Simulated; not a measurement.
# Nb2NF2 monolayer: phonon inputs changed

Aim: a phonon run on Nb2NF2 monolayer at the usual settings, then tests of other inputs against it.

Program: an electronic-structure code. Level of theory: DFT PBE, scalar-relativistic, plane waves, PAW; PAW set soft_1. Results are calculated unless marked as measured.

**1. Starting point**

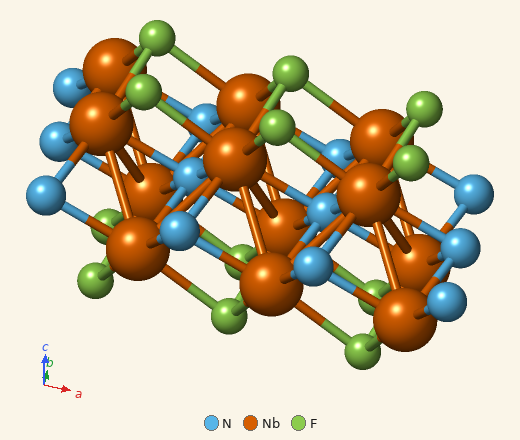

Start, viewed slightly off an axis; nitrogen blue, niobium orange, fluorine green. 3×2×1 cells are drawn. Some periodic images of atoms are drawn too.

The cell holds 5 atoms: 1 N, 2 Nb and 2 F. Cell: a = 3.274 Å, b = 3.274 Å, c = 33.200 Å, α = 90.0°, β = 90.0°, γ = 120.0°. Vacuum lies along c.

Structure file:

```
N Nb F
1.0
     3.27365    0.00000    0.00000
    -1.63683    2.83507    0.00000
     0.00000    0.00000   33.20000
N Nb F
1 2 2
Direct
  0.00000 0.00000 0.30120
  0.33333 0.66667 0.33182
  0.66667 0.33333 0.27059
  0.66667 0.33333 0.37150
  0.33333 0.66667 0.23091
```

**2. Modes at Γ**

The cell comes from relaxations at this level that are not shown. The zone centre comes first: it holds the modes that light can see, as far as symmetry allows. No field response is asked, since the mesh shows no gap.

input.yaml reads:

```yaml
crystal:
  lattice:
    - [3.2736513786, 0.0, 0.0]
    - [-1.6368256893, 2.835065257, 0.0]
    - [0.0, 0.0, 33.2]
  atoms:
    - { symbol: "N", position: [0.0, 0.0, 0.3012048193] }
    - { symbol: Nb, position: [0.3333333333, 0.6666666667, 0.3318222846] }
    - { symbol: Nb, position: [0.6666666667, 0.3333333333, 0.270587354] }
    - { symbol: F, position: [0.6666666667, 0.3333333333, 0.3715011905] }
    - { symbol: F, position: [0.3333333333, 0.6666666667, 0.230908448] }
  periodic: [true, true, false]
kpoints:
  mp_grid: { grid: [12, 12, 1] }
hamiltonian:
  xc: pbe
  pseudopotentials: { kind: paw, paw: { folder: soft_1 } }
scf:
  occupations: { method: methfessel_paxton, width: 0.2 }
output:
  eigenvalues: true
phonons:
  method: dfpt
```

On the command line:

```
dft run input.yaml --threads 4 --pin off --max-ram 16384MiB --backend cpu --events-out ev --progress --plain --runs-dir out
```

Numbers of over 12 decimals in the logs are rounded to 6 here.

The log of the run:

```text
Warning: crystal.symmetry: narrowed to the stabiliser of the run's FFT grids — unitary ops 12 → 6. A phonons.method: dfpt run fills in the rows of the dynamical matrix that it does not solve by its symmetry operations, which is exact only for operations that map its FFT grids onto themselves: filled in by any other, the frequencies could depend on the order in which like atoms are typed, or, by more than the grids' own error, on where the crystal sits among the grids' points. Excluded: 6 operations. The run can therefore solve more perturbations, solve them on more k-points, or both, and cost more. [rest of the remark cut]
Engine: dft, aarch64-unknown-linux-gnu
Pseudopotentials: kind: paw
Pseudopotential: N, paw, valence charge 5, recommended cutoff 420 eV (normal), soft_1/N.paw
Pseudopotential: Nb, paw, valence charge 13, recommended cutoff 420 eV (normal), soft_1/Nb.paw
Pseudopotential: F, paw, valence charge 7, recommended cutoff 420 eV (normal), soft_1/F.paw
Functional definition: PBE
  parameter kappa = 0.804
  parameter beta = 0.066725
  exchange = pbe_x(kappa = kappa, mu = beta*pi^2/3)
  correlation = pbe_c(beta = beta)
Crystal: 5 atoms, lattice volume = 308.130 Å³
Basis set: ecut = 420 eV, 6135 PW (Γ), exchange–correlation on 48×48×450 points (8 copies of the dense FFT grid, shifted against one another)
Bands: 28, of which v1, the nominal top of the filled ones, is band 23 counted from 1 (22 counted from 0)
Symmetry: 12 space group operations
k-points: 43 of 144 (irreducible under 2 space group operations, time reversal used)
Non-local potential: N, projectors of the file, l = 0: 2, l = 1: 2, l = 2: 1
Non-local potential: Nb, projectors of the file, l = 0: 3, l = 1: 2, l = 2: 2, l = 3: 1
Non-local potential: F, projectors of the file, l = 0: 2, l = 1: 2, l = 2: 1
PAW form: soft (Blöchl's): semilocal exchange-correlation on the pseudo side does not see the compensation charge
PAW one-centre angular grid: N, 110 points (default); XC on 64 Gauss nodes
PAW one-centre angular grid: Nb, 590 points (default); XC on 64 Gauss nodes
PAW one-centre angular grid: F, 110 points (default); XC on 64 Gauss nodes
Initial density: superposition of atomic densities (neutral atoms: chi_scale 0, normalization atom)
Initial wavefunctions: pseudopotential atomic-orbital guess
Functional: x = pbe(κ = 0.804, μ = 0.219515), c = pbe(β = 0.066725)
SCF iter   1: F=—  HF=-11114.411590 eV  |F-HF|=—  |Δ(HF+E_count)|=         —  Δρ=7.24e-2  dr2=2.17e1  ethr=3.10e-3  ⟨swp⟩=10.9  Hψ=8167  notcnv=0
preconditioner: auto → LDOS  [metal: Δε(μ)=0.034 eV  Ē_g=10.354 eV  σ=0.200 eV  W_gap=0.14  n_scr=20 (ndim 8)  ℏωp=10.6 eV  f_vac=0.773  D(μ)=3.27/eV (n_scr^D=14)  β→1.0]
SCF iter   2: F=—  HF=-11110.047534 eV  |F-HF|=—  |Δ(HF+E_count)|=    4.36e0  S|Δr|=    0.00e0  Δρ=4.91e-2  dr2=5.30e0  ethr=3.10e-3  ⟨swp⟩=5.4  Hψ=4396  notcnv=0  defer=26
SCF iter   3: F=—  HF=-11108.880700 eV  |F-HF|=—  |Δ(HF+E_count)|=    1.17e0  S|Δr|=    0.00e0  Δρ=2.23e-2  dr2=9.89e-1  ethr=3.10e-3  ⟨swp⟩=4.7  Hψ=4202  notcnv=0  defer=24
SCF iter   4: F=—  HF=-11108.597909 eV  |F-HF|=—  |Δ(HF+E_count)|=   2.83e-1  S|Δr|=    0.00e0  Δρ=3.66e-3  dr2=2.98e-2  ethr=2.20e-3  ⟨swp⟩=3.2  Hψ=2750  notcnv=0  defer=22
SCF iter   5: F=—  HF=-11108.598005 eV  |F-HF|=—  |Δ(HF+E_count)|=   9.64e-5  S|Δr|=    0.00e0  Δρ=8.62e-4  dr2=1.82e-3  ethr=6.61e-5  ⟨swp⟩=3.3  Hψ=2722  notcnv=0  defer=22
SCF iter   6: F=—  HF=-11108.597561 eV  |F-HF|=—  |Δ(HF+E_count)|=   4.45e-4  S|Δr|=    0.00e0  Δρ=2.36e-4  dr2=8.94e-5  ethr=4.04e-6  ⟨swp⟩=3.8  Hψ=2885  notcnv=0  defer=22
SCF iter   7: F=—  HF=-11108.597600 eV  |F-HF|=—  |Δ(HF+E_count)|=   3.90e-5  S|Δr|=    0.00e0  Δρ=4.80e-5  dr2=4.45e-6  ethr=1.99e-7  ⟨swp⟩=3.7  Hψ=2861  notcnv=0  defer=22
SCF iter   8: F=—  HF=-11108.597426 eV  |F-HF|=—  |Δ(HF+E_count)|=   1.74e-4  S|Δr|=    0.00e0  Δρ=1.30e-5  dr2=4.56e-7  ethr=9.90e-9  ⟨swp⟩=4.1  Hψ=3066  notcnv=0  defer=22
SCF iter   9: F=—  HF=-11108.597426 eV  |F-HF|=—  |Δ(HF+E_count)|=   3.12e-7  S|Δr|=    0.00e0  Δρ=2.06e-6  dr2=7.90e-9  ethr=1.01e-9  ⟨swp⟩=3.2  Hψ=2585  notcnv=0  defer=22
SCF iter  10: F=—  HF=-11108.597426 eV  |F-HF|=—  |Δ(HF+E_count)|=   9.64e-8  S|Δr|=    0.00e0  Δρ=4.52e-7  dr2=3.90e-10  ethr=1.76e-11  ⟨swp⟩=3.8  Hψ=3086  notcnv=0  defer=22
SCF iter  11: F=—  HF=-11108.597426 eV  |F-HF|=—  |Δ(HF+E_count)|=   1.76e-8  S|Δr|=    0.00e0  Δρ=1.05e-7  dr2=2.34e-11  ethr=1.00e-12  ⟨swp⟩=3.6  Hψ=2875  notcnv=0  defer=22
SCF iter  12: F=-11108.597426 eV  HF=-11108.597426 eV  |F-HF|=3.64e-12  |Δ(HF+E_count)|=  5.68e-10  S|Δr|=    0.00e0  Δρ=1.84e-8  dr2=7.43e-13  ethr=1.00e-12  ⟨swp⟩=19.1  Hψ=10568  notcnv=0
SCF 1 converged in 12 iterations: F = -11108.597426 eV  dr2 = 7.43e-13
  greatest PAW one-centre occupation: 0.998 electrons in one spin orbital (limit 2), on the Nb atom at site 2 (counted from 0), in its partial waves of l = 0
DFPT response loops at Γ: preconditioner auto → none (partly filled bands, converged f_vac=0.785); β = 0.50; Broyden in place of MSR1
SCF converged after 12 iterations
Stability not checked: this state was not tested for a lower state beside it, because cold or Methfessel-Paxton smearing, or corrected tetrahedra, fill the levels in a way that the test cannot read (fill_not_monotonic; see scf.lower_state_search)
Free energy (F): -11108.597426 eV
Harris-Foulkes:  -11108.597426 eV  (|F-HF|=3.64e-12)
Internal energy: -11108.603404 eV  (E = F + TS)
E sigma→0 (E₀):  -11108.598921 eV
Entropy (-TS):   0.005978 eV (1.196 meV/atom)
Fermi energy:    -3.942370 eV
Step filling:    the computed levels leave a gap of 0.0628 eV = 0.3 smearing widths at the electron count; against every level under it full and every level over it empty, smearing changes F+E_penalty+E_count by +2.349 meV and its σ→0 estimate by +0.854 meV
--- Per-component energies (eV) ---
  E_band       = -1063.965054
  E_kinetic    = 1272.052578
  E_local      = -130639.731384  (includes V_loc(G=0)·N_el)
  E_nonlocal   = 400.154150
  E_hartree    = 64489.129610
  E_xc         = -545.013081
  E_vxc        = -674.434838  (∫ρ·V_xc dr)
  E_paw        = -6701.961543  (= ΣΔE_a)
  E_vpaw       = -400.267166  (= ΣTr[D̂ρ^β])
  E_aug_tail   = 0.002407  (compensation charges beyond the density's cutoff)
  E_ewald      = 60616.763860
  E_smearing   = 0.005978  (= −TS)
  E_closure    = -0.000000  (closes the sum)
  Σ components = -11108.597426   (vs F -11108.597426, Δ=0.00e0)
--- Band table (eV; the first three rows and the last of 43) ---
  k-point 0: bands = [... 19 lower, -9.8470, -6.1899, -6.1899, -4.0629, -3.6375, -2.7229, -2.7229, -2.3190, ... 1 higher]
  k-point 1: bands = [... 19 lower, -9.8177, -6.3166, -6.0604, -4.1091, -3.4627, -2.8398, -2.7295, -2.5680, ... 1 higher]
  k-point 2: bands = [... 19 lower, -9.7979, -6.5981, -5.7001, -4.2915, -3.3930, -2.6827, -2.6089, -2.4800, ... 1 higher]
  k-point 42: bands = [... 19 lower, -9.9070, -6.2709, -5.7819, -3.8094, -2.5445, -2.4043, -1.8427, -1.7525, ... 1 higher]
--- Phonons (Γ-DFPT): 10 representative perturbations + reference, on 43 of 144 k-points (Σ response iterations 59) ---
  ASR residual: 2.551e-5 → 0.000e0 eV/Å²; symmetrization residual: 1.205e-5 eV/Å²
  The last average, over the group as it would stand without the narrowing to the FFT grids, took up to 3.949e-6 eV/Å² of the zone centre's force constants
  ASR residual per site (eV/Å²): 2.55e-5 1.61e-5 1.91e-5 5.91e-6 8.93e-6
  Γ frequencies (cm⁻¹): 0.00 0.00 0.00 151.00 151.00 209.64 209.64 239.97 239.97 262.91 324.69 391.68 410.43 626.06 626.06
  non-analytic LO–TO correction: not included (Born effective charges unavailable; polar crystals: no LO–TO splitting at Γ)
```

It took 2.6 min on 4 threads of Arm Neoverse V2, shared host; peak memory 1.6 GiB.

The column dr2 measures how far the density is from self-consistency, as an energy; F and HF (Harris–Foulkes) agree once it is small.

Numbers from this step:

- gap on the k-mesh: 0 eV
- sum-rule residual before enforcement: 2.55e-5 eV/Å²
- point group: -3m
- area per atom: 1.856 Å²
- highest optical mode at the zone centre (no LO-TO term): 626.1 cm⁻¹
- lowest optical zone-centre mode: 151 cm⁻¹

Patterns of degenerate modes are one choice out of their space. The modes at Γ (shares of kinetic energy by element, %):

```
mode  frequency (cm⁻¹)  symmetry  N %  Nb %  F %
   1               0.0  acoustic    6    78   16
   2               0.0  acoustic    6    78   16
   3               0.0  acoustic    6    78   16
   4             151.0        Eg    0    65   35
   5             151.0        Eg    0    65   35
   6             209.6        Eu    0    16   84
   7             209.6        Eu    0    16   84
   8             240.0        Eg    0    35   65
   9             240.0        Eg    0    35   65
  10             262.9       A1g    0    54   46
  11             324.7       A2u   76    14   10
  12             391.7       A2u   18     7   74
  13             410.4       A1g    0    46   54
  14             626.1        Eu   94     6    0
  15             626.1        Eu   94     6    0
```

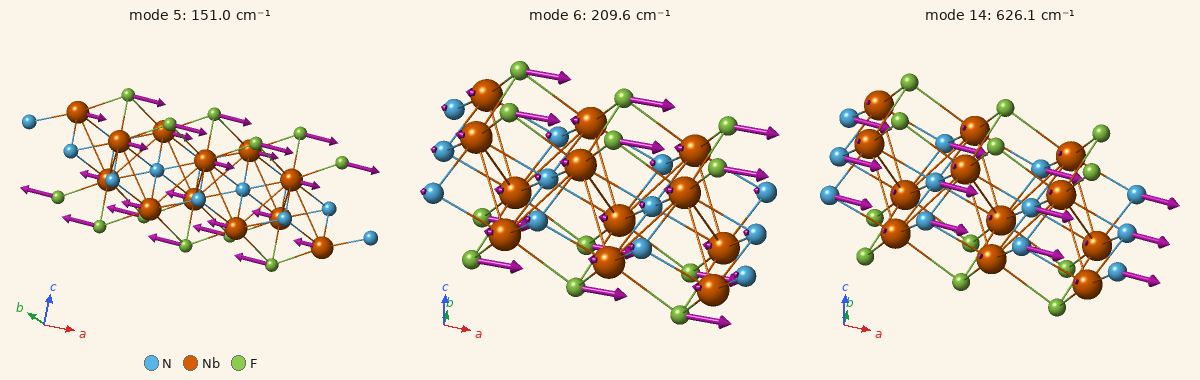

Displacement patterns of modes 5, 6 and 14 at Γ; arrows are exaggerated. 3×2×1 cells are drawn. Some periodic images of atoms are drawn too.

Before it was imposed, the acoustic sum rule was missed by 2.6e-5 eV/Å². Small misses are needed for a sound result but don't prove that mesh and cutoff are converged. The lowest optical mode is real, 151 cm⁻¹.

**3. The dispersion**

Stability and thermal properties need the whole zone. Linear response on a 6×6×1 q mesh gives force constants as far as a supercell of that size would.

input.yaml: that of step 2 with these lines changed.

```diff
@@ -23 +23,10 @@
   method: dfpt
+  qmesh: [6, 6, 1]
+  temperatures: { t_max: 1000, t_step: 50 }
+  qpath:
+    path:
+      - [0.0, 0.0, 0.0]
+      - [0.5, 0.0, 0.0]
+      - [0.33333333, 0.33333333, 0.0]
+      - [0.0, 0.0, 0.0]
+    npoints: 10
```

The log of the run:

```text
[...]
Crystal: 5 atoms, lattice volume = 308.130 Å³
Basis set: ecut = 420 eV, 6135 PW (Γ), exchange–correlation on 48×48×450 points (8 copies of the dense FFT grid, shifted against one another)
Bands: 28, of which v1, the nominal top of the filled ones, is band 23 counted from 1 (22 counted from 0)
Symmetry: 12 space group operations
k-points: 19 of 144 (irreducible under 6 space group operations, time reversal used)
[...]
SCF iter   1: F=—  HF=-11114.412355 eV  |F-HF|=—  |Δ(HF+E_count)|=         —  Δρ=7.24e-2  dr2=2.17e1  ethr=3.10e-3  ⟨swp⟩=11.1  Hψ=3685  notcnv=0
[...]
SCF iter  12: F=-11108.597426 eV  HF=-11108.597426 eV  |F-HF|=7.09e-11  |Δ(HF+E_count)|=  5.26e-10  S|Δr|=    0.00e0  Δρ=2.50e-8  dr2=1.19e-12  ethr=1.00e-12  ⟨swp⟩=19.2  Hψ=4711  notcnv=0
SCF 1 converged in 12 iterations: F = -11108.597426 eV  dr2 = 1.19e-12
[...]
phonons: the bands overlap, so this run is a metal and interpolates without the dipole-dipole term. If the crystal is really an insulator or semiconductor, its LO-TO splitting is missing
NSCF: frozen V_eff on 19 k-points
[...]
DFPT response loops at q = (0, 0, 0) (fractional): preconditioner auto → none (partly filled bands, converged f_vac=0.785); β = 0.50; Broyden in place of MSR1
[...]
SCF converged after 12 iterations
[...]
Free energy (F): -11108.597426 eV
[...]
Internal energy: -11108.603404 eV  (E = F + TS)
E sigma→0 (E₀):  -11108.598921 eV
Entropy (-TS):   0.005978 eV (1.196 meV/atom)
Fermi energy:    -3.942369 eV
[...]
--- Band table (eV; the first three rows and the last of 19) ---
  k-point 0: bands = [... 19 lower, -9.8470, -6.1899, -6.1899, -4.0629, -3.6375, -2.7229, -2.7229, -2.3190, ... 1 higher]
  k-point 1: bands = [... 19 lower, -9.8177, -6.3166, -6.0604, -4.1091, -3.4627, -2.8398, -2.7295, -2.5680, ... 1 higher]
  k-point 2: bands = [... 19 lower, -9.7979, -6.5981, -5.7001, -4.2915, -3.3930, -2.6827, -2.6089, -2.4800, ... 1 higher]
  k-point 18: bands = [... 19 lower, -9.9513, -5.4019, -5.4019, -5.3624, -2.2863, -2.2863, -1.9612, -0.9358, ... 1 higher]
--- Phonons (Γ-DFPT): 10 representative perturbations + reference (Σ response iterations 56) ---
  ASR residual: 5.544e-5 → 0.000e0 eV/Å²; symmetrization residual: 6.489e-6 eV/Å²
[...]
ASR residual per site (eV/Å²): 5.54e-5 2.74e-5 1.65e-5 1.65e-5 1.89e-5
[...]
--- Phonons (arbitrary-q DFPT): 7 irreducible q on the 6×6×1 mesh ---
  q = [0.0000, 0.0000, 0.0000] (star 1, of the zone-centre solve; hermiticity 5.36e-7, symmetrization 8.42e-14, taken by the last average 2.23e-7): -0.00 0.00 0.00 151.00 151.00 209.64 209.64 239.97 239.97 262.91 324.69 391.68 410.43 626.06 626.06
  q = [0.0000, 0.1667, 0.0000] (star 6, 15 solved perturbations on 78 of 144 k-point pairs; hermiticity 6.17e-7, symmetrization 6.33e-11, taken by the last average 3.80e-7): -90.64 -43.58 41.33 121.76 147.68 216.01 221.06 231.21 232.83 253.75 340.98 370.65 380.95 619.83 626.01
[...]
q = [0.1667, 0.1667, 0.0000] (star 6, 10 solved perturbations in 1110 linear systems a pass and spin channel, the states on 144 of 144 k-point pairs; hermiticity 2.72e-7, symmetrization 2.80e-10, taken by the last average 9.42e-7): -129.01 -53.13 117.66 135.05 170.37 212.33 219.35 220.95 230.84 261.63 335.25 346.03 401.46 630.24 632.52
[...]
sum rule: each row above includes the acoustic sum rule's correction from the zone centre's row sums; it moved no ω² by more than (1.04 cm⁻¹)²
  mesh force constants: q→R imaginary residual 2.81e-18; ASR residual 5.544e-5 → 0.000e0 eV/Å²; symmetrization residual 1.421e-14 eV/Å²
  interpolated dispersion: 31 rows × 15 modes
  density of states and harmonic sums: on the 24×24×1 q-mesh, interpolated from the force constants of a 6×6×1 supercell (no non-analytic term)
  largest difference from the sums on the solved wave vectors: F 3.19e-2 eV, S 4.14e-5 and C_V 9.42e-6 eV/K
  zero-point energy: 0.243353 eV/cell   skipped modes (ω ≤ 0): 122, of them read as no rigid motion or as one in doubt: 119 (1.969e0 modes/cell left out, lowest -164.11 cm⁻¹)   left out of the sums: 1.32e-1 of the cell's modes: C_V's classical limit lies that fraction below 3 k_B per atom; for a crystal, a wire or a layer, F and S can be off by more, and a phonons.interpolated_qmesh denser along its periods is the remedy for the sampling
```

Run time: 33 min. Hardware: 4 threads; peak memory 2.8 GiB; 2.2 h of CPU time.

Numbers from this step:

| Property | Result |
| --- | --- |
| sum-rule residual before enforcement | 5.54e-5 eV/Å² |
| lowest frequency on the path | -164.1 cm⁻¹ |
| highest frequency on the path or at a solved wavevector | 642.5 cm⁻¹ |
| lowest mode on the q mesh (acoustic modes at Γ apart) | -164.1 cm⁻¹ |

Frequencies (cm⁻¹) solved at each irreducible wavevector; negative means imaginary. Frequencies by wavevector, by row:

| q in reciprocal lattice units | star | mode 1 | mode 2 | mode 3 | mode 4 | mode 13 | mode 14 | mode 15 |
| --- | --- | --- | --- | --- | --- | --- | --- | --- |
| 0 0 0 | 1 | 0 | 0 | 0 | 151 | 410.4 | 626.1 | 626.1 |
| 0 0.1667 0 | 6 | -90.6 | -43.6 | 41.3 | 121.8 | 380.9 | 619.8 | 626 |
| 0 0.3333 0 | 6 | -122.2 | -49.6 | 124.4 | 154 | 416 | 630.7 | 634.9 |
| 0 -0.5 0 | 3 | -164.1 | -78.5 | 162.7 | 172.5 | 437.1 | 617.8 | 633.1 |
| 0.1667 0.1667 0 | 6 | -129 | -53.1 | 117.7 | 135.1 | 401.5 | 630.2 | 632.5 |
| 0.1667 0.3333 0 | 12 | -144.9 | -77.3 | 134.1 | 164.8 | 430.1 | 627.7 | 638.9 |
| 0.3333 0.3333 0 | 2 | -120 | -16.4 | -16.4 | 193.1 | 436.1 | 640 | 640 |

Symmetry leaves 7 wavevectors to solve. The lowest mode among them, the acoustic zeros apart, lies at q = (0, -0.5, 0) and is imaginary, 164.1i cm⁻¹, so the energy falls along it.

(Continued in part 2 of 2.)

[Logs are printed without paths, hosts, clocks, repeated set-up lines and the standing remarks that a program may print on its own settings, such as how far it seeks lower states.]

[Hosts, paths, dates, database ids (printed as entryN), source tags and the programs' standing remarks are cut or masked in the printed files.]
